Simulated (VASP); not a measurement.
# XPS shifts in PtW9, part 3 of 3

Aim: how the core levels of PtW9 differ from atom to atom, with and without the screening of the hole.

VASP 6.6.1, plane waves and PAW; the level of theory is named at each step.

So far. Step 2 (Relaxation): The forces on the free atoms are under 0.05 eV/Å.

### 4. Core hole, atom W5

This step: final-state core hole with the electron kept at the Fermi level, PBEsol; plane waves and PAW (W, Pt, W) (VASP 6.6.1).

System of this step: PtW9. The cell holds 20 atoms: 18 W and 2 Pt. Its edges and angles: a = 6.340 Å, b = 6.340 Å, c = 20.340 Å, α = 90.0°, β = 90.0°, γ = 90.0°. It derives from W. Pt replaces host atoms (quarter in the top layer, both faces). Vacuum lies along c.

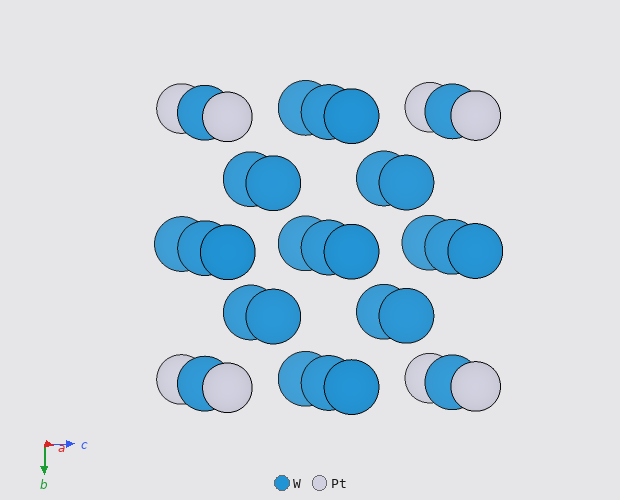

The cell of this step (tungsten blue, platinum light grey). Some periodic images of atoms are drawn too.

A core electron of W5 (4f) is moved to the Fermi level; this atom comes first in POSCAR as a species of its own.

INCAR reads:

```
SYSTEM = PtW9
PREC = Normal
ENCUT = 330
EDIFF = 1E-05
NELM = 120
ISMEAR = 0
SIGMA = 0.1
LREAL = Auto
ALGO = Fast
GGA = PS
NBANDS = 84
LASPH = .TRUE.
LWAVE = .FALSE.
LCHARG = .FALSE.
NCORE = 8
ICORELEVEL = 2
CLNT = 1
CLN = 4
CLL = 3
CLZ = 1
ISIF = 0
```

POSCAR reads:

```
PtW9
1.0
    6.3400000000      0.0000000000      0.0000000000
    0.0000000000      6.3400000000      0.0000000000
    0.0000000000      0.0000000000     20.3400000000
W Pt W
1 2 17
Direct
    0.5000000000      0.5000000000      0.6441192326
    0.0000000000      0.0000000000      0.6448911614
    0.0000000000      0.0000000000      0.3551088386
    0.5000000000      0.0000000000      0.6443857841
    0.0000000000      0.5000000000      0.6443857841
    0.2539855383      0.2539855383      0.5776636736
    0.7460144617      0.2539855383      0.5776636736
    0.2539855383      0.7460144617      0.5776636736
    0.7460144617      0.7460144617      0.5776636736
    0.0000000000      0.0000000000      0.5000000000
    0.5000000000      0.0000000000      0.5000000000
    0.0000000000      0.5000000000      0.5000000000
    0.5000000000      0.5000000000      0.5000000000
    0.2539855383      0.2539855383      0.4223363264
    0.7460144617      0.2539855383      0.4223363264
    0.2539855383      0.7460144617      0.4223363264
    0.7460144617      0.7460144617      0.4223363264
    0.5000000000      0.0000000000      0.3556142159
    0.0000000000      0.5000000000      0.3556142159
    0.5000000000      0.5000000000      0.3558807674
```

KPOINTS reads:

```
Automatic mesh
0
Gamma
3 3 1
0 0 0
```

Potentials, in the order of the species: W, Pt and W (PBE family, release 64).

Started as:

```
$ mpirun -np 8 vasp_std
```

Output:

```text
[banner, memory and clock lines left out]
running    8 mpi-ranks, on    1 nodes
 distrk:  each k-point on    8 cores,    1 groups
 distr:  one band on    8 cores,    1 groups

 POSCAR found type information on POSCAR W PtW
 POSCAR found :  3 types and      20 ions
 [... a notice as in an earlier step ...]

 [... a notice as in an earlier step ...]

 LDA part: xc-table for (Slater+PW92), standard interpolation
 POSCAR, INCAR and KPOINTS ok, starting setup
 FFT: planning ... GRIDC
 FFT: planning ... GRID_SOFT
 FFT: planning ... GRID
 WAVECAR not read
 entering main loop
       N       E                     dE             d eps       ncg     rms          rms(c)
DAV:   1     0.532296365232E+03    0.53230E+03   -0.38887E+04   504   0.863E+02
DAV:   2    -0.220130108047E+03   -0.75243E+03   -0.69712E+03   688   0.230E+02
DAV:   3    -0.301088990050E+03   -0.80959E+02   -0.77386E+02   640   0.760E+01
DAV:   4    -0.306928368608E+03   -0.58394E+01   -0.57337E+01   808   0.181E+01
DAV:   5    -0.307110275654E+03   -0.18191E+00   -0.18082E+00   752   0.348E+00    0.920E+01
RMM:   6    -0.322598322958E+03   -0.15488E+02   -0.12377E+02   631   0.249E+01    0.482E+01
RMM:   7    -0.371511748914E+03   -0.48913E+02   -0.29517E+02   734   0.364E+01    0.448E+01
RMM:   8    -0.297453942389E+03    0.74058E+02   -0.76887E+01   562   0.237E+01    0.291E+01
RMM:   9    -0.277974587399E+03    0.19479E+02   -0.36998E+01   569   0.176E+01    0.137E+01
RMM:  11    -0.276953200425E+03    0.46802E-01   -0.21015E+00   621   0.364E+00    0.945E+00
RMM:  12    -0.276551194280E+03    0.40201E+00   -0.10382E+00   730   0.216E+00    0.789E+00
RMM:  13    -0.276440347956E+03    0.11085E+00   -0.30848E-01   679   0.126E+00    0.703E+00
RMM:  14    -0.276138861972E+03    0.30149E+00   -0.15505E+00   863   0.242E+00    0.260E+00
RMM:  15    -0.276093157792E+03    0.45704E-01   -0.13945E-01   664   0.909E-01    0.166E+00
RMM:  16    -0.276078400663E+03    0.14757E-01   -0.11900E-01   686   0.718E-01    0.980E-01
RMM:  17    -0.276072386816E+03    0.60138E-02   -0.57439E-02   748   0.484E-01    0.459E-01
RMM:  18    -0.276073427726E+03   -0.10409E-02   -0.14338E-02   773   0.232E-01    0.209E-01
RMM:  19    -0.276073874277E+03   -0.44655E-03   -0.28845E-03   736   0.110E-01    0.146E-01
RMM:  20    -0.276074142063E+03   -0.26779E-03   -0.17861E-03   693   0.821E-02    0.829E-02
RMM:  21    -0.276074268694E+03   -0.12663E-03   -0.64151E-04   708   0.550E-02    0.323E-02
RMM:  22    -0.276074297355E+03   -0.28660E-04   -0.32448E-04   756   0.314E-02    0.255E-02
RMM:  23    -0.276074321891E+03   -0.24537E-04   -0.10976E-04   583   0.227E-02    0.194E-02
RMM:  24    -0.276074354803E+03   -0.32912E-04   -0.41508E-05   471   0.126E-02    0.155E-02
RMM:  25    -0.276074435388E+03   -0.80585E-04   -0.22712E-05   408   0.101E-02    0.974E-03
RMM:  26    -0.276074534112E+03   -0.98724E-04   -0.21759E-05   415   0.897E-03    0.638E-03
RMM:  27    -0.276074607860E+03   -0.73748E-04   -0.83190E-06   366   0.667E-03    0.589E-03
RMM:  28    -0.276074710829E+03   -0.10297E-03   -0.74072E-06   365   0.632E-03    0.483E-03
RMM:  29    -0.276074763411E+03   -0.52583E-04   -0.36188E-06   313   0.415E-03    0.332E-03
RMM:  30    -0.276074796435E+03   -0.33024E-04   -0.27407E-06   283   0.348E-03    0.224E-03
RMM:  31    -0.276074806951E+03   -0.10515E-04   -0.15819E-06   233   0.284E-03    0.110E-03
RMM:  32    -0.276074809196E+03   -0.22453E-05   -0.59504E-07   153   0.216E-03
   1 F= -.27607481E+03 E0= -.27602609E+03  d E =-.974476E-01
```

Elapsed: 21 s, on 8 MPI ranks of AMD EPYC 7R43, shared host; peak memory 0.79 GiB; 2.6 min of CPU time.

Parts of OUTCAR (step 4):

```text
 Subroutine GETGRP returns: Found  8 space group operations
 (whereof  8 operations were pure point group operations)

The static configuration has the point symmetry C_4v.

 Found      3 irreducible k-points:

   NELECT =     129.0000    total number of electrons

 the core state eigenenergies are
   1-  1s -69491.8472  2s -12012.8229  2p -10506.3768  3s  -2784.9880  3p  -2339.0407
       3d  -1827.2354  4s   -585.7743  4p   -438.5052  4d   -252.2480  4f    -44.8313
       5s    -79.1725  5p    -41.4472
   2-  1s -78398.0729  2s -13767.7256  2p -11927.9958  3s  -3231.5731  3p  -2696.0737
       3d  -2116.4481  4s   -691.8659  4p   -516.3085  4d   -303.3816  4f    -66.7889
       5s    -98.2390  5p    -52.3387
   3-  1s -78397.9983  2s -13767.6495  2p -11927.9197  3s  -3231.5004  3p  -2696.0010
       3d  -2116.3748  4s   -691.7980  4p   -516.2412  4d   -303.3147  4f    -66.7230
       5s    -98.1832  5p    -52.2890
   4-  1s -69462.2104  2s -11982.9595  2p -10476.5546  3s  -2755.6792  3p  -2309.7915
       3d  -1797.7474  4s   -564.1592  4p   -417.9426  4d   -232.8178  4f    -27.7041
       5s    -73.3516  5p    -37.5554
   5-  1s -69462.2104  2s -11982.9595  2p -10476.5546  3s  -2755.6792  3p  -2309.7915
       3d  -1797.7474  4s   -564.1592  4p   -417.9426  4d   -232.8178  4f    -27.7041
       5s    -73.3516  5p    -37.5554
   6-  1s -69462.2489  2s -11983.0621  2p -10476.6528  3s  -2755.7931  3p  -2309.9052
       3d  -1797.8633  4s   -564.2891  4p   -418.0747  4d   -232.9540  4f    -27.8488
       5s    -73.5275  5p    -37.7402
   7-  1s -69462.2489  2s -11983.0621  2p -10476.6528  3s  -2755.7931  3p  -2309.9052
       3d  -1797.8633  4s   -564.2891  4p   -418.0747  4d   -232.9540  4f    -27.8488
       5s    -73.5275  5p    -37.7402
   8-  1s -69462.2489  2s -11983.0621  2p -10476.6528  3s  -2755.7931  3p  -2309.9052
       3d  -1797.8633  4s   -564.2891  4p   -418.0747  4d   -232.9540  4f    -27.8488
       5s    -73.5275  5p    -37.7402
   9-  1s -69462.2489  2s -11983.0621  2p -10476.6528  3s  -2755.7931  3p  -2309.9052
       3d  -1797.8633  4s   -564.2891  4p   -418.0747  4d   -232.9540  4f    -27.8488
       5s    -73.5275  5p    -37.7402
  10-  1s -69462.3594  2s -11983.1525  2p -10476.7448  3s  -2755.8711  3p  -2309.9831
       3d  -1797.9421  4s   -564.3479  4p   -418.1313  4d   -233.0077  4f    -27.8942
       5s    -73.5354  5p    -37.7289
  11-  1s -69462.5588  2s -11983.3666  2p -10476.9581  3s  -2756.0835  3p  -2310.1955
       3d  -1798.1556  4s   -564.5580  4p   -418.3413  4d   -233.2181  4f    -28.1040
       5s    -73.7405  5p    -37.9274
  12-  1s -69462.5588  2s -11983.3666  2p -10476.9581  3s  -2756.0835  3p  -2310.1955
       3d  -1798.1556  4s   -564.5580  4p   -418.3413  4d   -233.2181  4f    -28.1040
       5s    -73.7405  5p    -37.9274
  13-  1s -69461.8961  2s -11982.7179  2p -10476.3071  3s  -2755.4733  3p  -2309.5854
       3d  -1797.5400  4s   -564.0059  4p   -417.7952  4d   -232.6789  4f    -27.5886
       5s    -73.3389  5p    -37.5929
[...]
3d  -1797.6642  4s   -564.0973  4p   -417.8830  4d   -232.7612  4f    -27.6560
       5s    -73.3415  5p    -37.5623

 E-fermi :   0.5141

 k-point     1 :       0.0000    0.0000    0.0000
  band No.  band energies     occupation
    ...
     58      -0.3080      2.00000
     59      -0.1669      2.00000
     60       0.2409      1.99989
     61       0.2409      1.99989
     62       0.3140      1.99534
     63       0.7322      0.00204
     64       0.7322      0.00204
     65       0.8934      0.00000
     66       1.0601      0.00000
     67       1.0903      0.00000
    ...

 k-point     2 :       0.3333    0.0000    0.0000
  band No.  band energies     occupation
    ...
     59      -0.0007      2.00000
     60       0.0042      2.00000
     61       0.0552      2.00000
     62       0.3752      1.95060
     63       0.4825      1.34556
     64       0.5734      0.40170
     65       0.6109      0.17095
     66       0.6517      0.05169
     67       0.7708      0.00028
     68       0.8570      0.00000
    ...

 POSITION                                       TOTAL-FORCE (eV/Angst)
 -----------------------------------------------------------------------------------
      3.17000      3.17000     13.10139         0.000000     -0.000000     -1.125869
      0.00000      0.00000     13.11709         0.000000     -0.000000     -0.030624
      0.00000      0.00000      7.22291         0.000000     -0.000000      0.033541
      3.17000      0.00000     13.10681         0.000000     -0.000000      0.120270
      0.00000      3.17000     13.10681         0.000000     -0.000000      0.120270
      1.61027      1.61027     11.74968         0.239658      0.239658      0.210954
      4.72973      1.61027     11.74968        -0.239658      0.239658      0.210954
      1.61027      4.72973     11.74968         0.239658     -0.239658      0.210954
      4.72973      4.72973     11.74968        -0.239658     -0.239658      0.210954
      0.00000      0.00000     10.17000         0.000000     -0.000000     -0.044277
      3.17000      0.00000     10.17000         0.000000     -0.000000     -0.063434
      0.00000      3.17000     10.17000         0.000000     -0.000000     -0.063434
      3.17000      3.17000     10.17000         0.000000     -0.000000      0.246017
      1.61027      1.61027      8.59032         0.108747      0.108747      0.049160
      4.72973      1.61027      8.59032        -0.108747      0.108747      0.049160
      1.61027      4.72973      8.59032         0.108747     -0.108747      0.049160
      4.72973      4.72973      8.59032        -0.108747     -0.108747      0.049160
      3.17000      0.00000      7.23319         0.000000     -0.000000     -0.002414
      0.00000      3.17000      7.23319         0.000000     -0.000000     -0.002414
      3.17000      3.17000      7.23861         0.000000     -0.000000     -0.228087
 -----------------------------------------------------------------------------------
    total drift:                               -0.000000      0.000000     -0.004178

  FREE ENERGIE OF THE ION-ELECTRON SYSTEM (eV)
  ---------------------------------------------------
  free  energy   TOTEN  =      -276.0748091961 eV

  energy  without entropy=     -275.9773615664  energy(sigma->0) =     -276.02608538

[... 6 parts as in an earlier step ...]

[... 2 further parts left out ...]
```

This run has no spin polarisation. The data sets W and W keep the semicore shell frozen, which is cheaper and a little less accurate.

Numbers from this step:

```yaml
free_energy_toten: -276.0748 eV
energy_at_zero_smearing: -276.0261 eV
fermi_energy: 0.5141 eV
```

This is the reference for holes on W.

### 5. Core hole, atom W4

The same hole on the next atom.

INCAR is that of step 4.

POSCAR, as its differences from that of step 4:

```diff
@@ -8,3 +8,3 @@
 Direct
-    0.5000000000      0.5000000000      0.6441192326
+    0.0000000000      0.5000000000      0.6443857841
     0.0000000000      0.0000000000      0.6448911614
@@ -12,3 +12,3 @@
     0.5000000000      0.0000000000      0.6443857841
-    0.0000000000      0.5000000000      0.6443857841
+    0.5000000000      0.5000000000      0.6441192326
     0.2539855383      0.2539855383      0.5776636736
```

KPOINTS is that of step 4.

Started as:

```
$ mpirun -np 8 vasp_std
```

Output:

```text
[... set-up lines as in an earlier step ...]
 entering main loop
       N       E                     dE             d eps       ncg     rms          rms(c)
DAV:   1     0.526926643227E+03    0.52693E+03   -0.38918E+04   672   0.864E+02
DAV:   2    -0.219771745660E+03   -0.74670E+03   -0.69366E+03   896   0.230E+02
DAV:   3    -0.299782314853E+03   -0.80011E+02   -0.76045E+02   840   0.751E+01
DAV:   4    -0.306243274502E+03   -0.64610E+01   -0.63385E+01  1080   0.181E+01
[...]
RMM:  30    -0.276044921960E+03   -0.65326E-04   -0.37803E-06   404   0.374E-03    0.270E-03
RMM:  31    -0.276044938126E+03   -0.16166E-04   -0.16341E-06   335   0.293E-03    0.132E-03
RMM:  32    -0.276044943925E+03   -0.57986E-05   -0.86328E-07   240   0.230E-03
   1 F= -.27604494E+03 E0= -.27599344E+03  d E =-.103009E+00
```

It took 26 s on 8 MPI ranks; peak memory 0.8 GiB; 3.3 min of CPU time.

OUTCAR, selected parts (step 5):

```text
 POSITION                                       TOTAL-FORCE (eV/Angst)
 -----------------------------------------------------------------------------------
      0.00000      3.17000     13.10681         0.000000     -0.000000     -1.429854
      0.00000      0.00000     13.11709         0.000000     -0.000000     -0.033413
      0.00000      0.00000      7.22291         0.000000     -0.000000      0.080954
      3.17000      0.00000     13.10681         0.000000     -0.000000     -0.263941
      3.17000      3.17000     13.10139         0.000000     -0.000000      0.017008
      1.61027      1.61027     11.74968        -0.173114      0.300116      0.468561
      4.72973      1.61027     11.74968         0.173114      0.300116      0.468561
      1.61027      4.72973     11.74968        -0.173114     -0.300116      0.468561
      4.72973      4.72973     11.74968         0.173114     -0.300116      0.468561
      0.00000      0.00000     10.17000         0.000000     -0.000000      0.083185
      3.17000      0.00000     10.17000         0.000000     -0.000000     -0.393749
      0.00000      3.17000     10.17000         0.000000     -0.000000      0.018015
      3.17000      3.17000     10.17000         0.000000     -0.000000      0.045722
      1.61027      1.61027      8.59032         0.023629      0.047744      0.030497
[...]
-----------------------------------------------------------------------------------
    total drift:                               -0.000000      0.000000     -0.002367

  FREE ENERGIE OF THE ION-ELECTRON SYSTEM (eV)
  ---------------------------------------------------
  free  energy   TOTEN  =      -276.0449439246 eV

  energy  without entropy=     -275.9419344793  energy(sigma->0) =     -275.99343920

[... 1 part as in an earlier step ...]

[... 2 further parts left out ...]
[key lines of the parts left out:]
E-fermi :   0.4917
```

Against the hole on W5 the energy differs by +0.03 eV.

### 6. Core hole, atom W6

The same hole on the next atom.

INCAR is that of step 5.

POSCAR, as its differences from that of step 5:

```diff
@@ -8,3 +8,3 @@
 Direct
-    0.0000000000      0.5000000000      0.6443857841
+    0.2539855383      0.2539855383      0.5776636736
     0.0000000000      0.0000000000      0.6448911614
@@ -12,4 +12,4 @@
     0.5000000000      0.0000000000      0.6443857841
+    0.0000000000      0.5000000000      0.6443857841
     0.5000000000      0.5000000000      0.6441192326
-    0.2539855383      0.2539855383      0.5776636736
     0.7460144617      0.2539855383      0.5776636736
```

KPOINTS is that of step 5.

Started as:

```
$ mpirun -np 8 vasp_std
```

Output:

```text
[... set-up lines as in an earlier step ...]
 entering main loop
       N       E                     dE             d eps       ncg     rms          rms(c)
DAV:   1     0.530531027396E+03    0.53053E+03   -0.38970E+04   672   0.863E+02
DAV:   2    -0.222336180173E+03   -0.75287E+03   -0.70325E+03   928   0.231E+02
DAV:   3    -0.300138795978E+03   -0.77803E+02   -0.74090E+02   812   0.755E+01
DAV:   4    -0.306825734109E+03   -0.66869E+01   -0.64884E+01  1096   0.180E+01
[...]
RMM:  21    -0.275770637088E+03   -0.39133E-04   -0.47064E-04   986   0.422E-02    0.305E-02
RMM:  22    -0.275770663182E+03   -0.26094E-04   -0.17341E-04   890   0.222E-02    0.220E-02
RMM:  23    -0.275770653821E+03    0.93609E-05   -0.52196E-05   671   0.162E-02
   1 F= -.27577065E+03 E0= -.27572659E+03  d E =-.881326E-01
```

The job ended after 19 s (8 MPI ranks; peak memory 0.79 GiB; 2.5 min of CPU time).

OUTCAR, selected parts (step 6):

```text
 POSITION                                       TOTAL-FORCE (eV/Angst)
 -----------------------------------------------------------------------------------
      1.61027      1.61027     11.74968         0.534901      0.534901      0.205531
      0.00000      0.00000     13.11709        -0.096890     -0.096890     -0.144043
      0.00000      0.00000      7.22291         0.030181      0.030181      0.069150
      3.17000      0.00000     13.10681        -0.227583      0.197251     -0.352659
      0.00000      3.17000     13.10681         0.197251     -0.227583     -0.352659
      3.17000      3.17000     13.10139        -0.188446     -0.188446     -0.201703
      4.72973      1.61027     11.74968        -0.059218      0.015350      0.014600
      1.61027      4.72973     11.74968         0.015350     -0.059218      0.014600
      4.72973      4.72973     11.74968        -0.036576     -0.036576      0.174198
      0.00000      0.00000     10.17000         0.102228      0.102228      0.218813
      3.17000      0.00000     10.17000        -0.124890      0.040056     -0.031502
      0.00000      3.17000     10.17000         0.040056     -0.124890     -0.031502
      3.17000      3.17000     10.17000        -0.225098     -0.225098      0.079322
      1.61027      1.61027      8.59032         0.072253      0.072253      0.148685
[...]
-----------------------------------------------------------------------------------
    total drift:                               -0.001934     -0.001934     -0.002283

  FREE ENERGIE OF THE ION-ELECTRON SYSTEM (eV)
  ---------------------------------------------------
  free  energy   TOTEN  =      -275.7706538207 eV

  energy  without entropy=     -275.6825211977  energy(sigma->0) =     -275.72658751

[... 2 parts as in an earlier step ...]

[... 1 further part left out ...]
[key lines of the parts left out:]
E-fermi :   0.4937
```

Against the hole on W5 the energy differs by +0.30 eV.

### 7. Summary

This step: core-level shifts, PBEsol; plane waves and PAW (VASP 6.6.1).

No new run; the numbers come from the runs before.

A positive shift is a higher binding energy. Cost is wall time times ranks on a shared host. Core-level shifts:

| atom | region | shell | Kohn-Sham level below the Fermi level (eV) | initial-state shift (eV) | final-state shift (eV) | shifts are from | cost (core minutes) |
| --- | --- | --- | --- | --- | --- | --- | --- |
| W5 | layer 1 | 4f | 28.24 | 0 | 0 | W5 | 2.8 |
| W4 | layer 1 | 4f | 28.21 | -0.0249 | 0.03265 | W5 | 3.47 |
| W6 | layer 2 | 4f | 28.22 | -0.0153 | 0.2995 | W5 | 2.53 |

### 8. Results

| Quantity | Value |
| --- | --- |
| W4 4f (layer 1), from W5 | initial state -0.02 eV, final state +0.03 eV |
| W6 4f (layer 2), from W5 | initial state -0.02 eV, final state +0.30 eV |

**Reading.** Against W5, W4 is shifted by -0.02 eV in the initial state and by +0.03 eV with the hole; against W5, W6 is shifted by -0.02 eV in the initial state and by +0.30 eV with the hole (energies extrapolated to zero smearing). Only these atoms were given a hole, so other sites aren't ranked. The difference of the two pictures holds the screening of the hole, but also the cell's limits: holes repeat 6.3 Å apart, and the electron from the core stays in the cell. Cell size, mesh and smearing weren't varied between the hole runs, and no dipole correction was applied to the slab. The other core electrons are frozen, spin-orbit splitting and multiplets are absent, and only shifts between atoms of one element are meaningful. Not tabulated here, as repeats of values shown or as unfit to read for their mesh, reference level or band range: core levels (core hole).

[Lines on the potential files, build, host, timing and source positions are cut from VASP's logs without a mark.]

[Logs are printed without paths, hosts, clocks, repeated set-up lines and the standing remarks that a program may print on its own settings, such as how far it seeks lower states.]

[Hosts, paths, dates, database ids (printed as entryN), source tags and the programs' standing remarks are cut or masked in the printed files.]
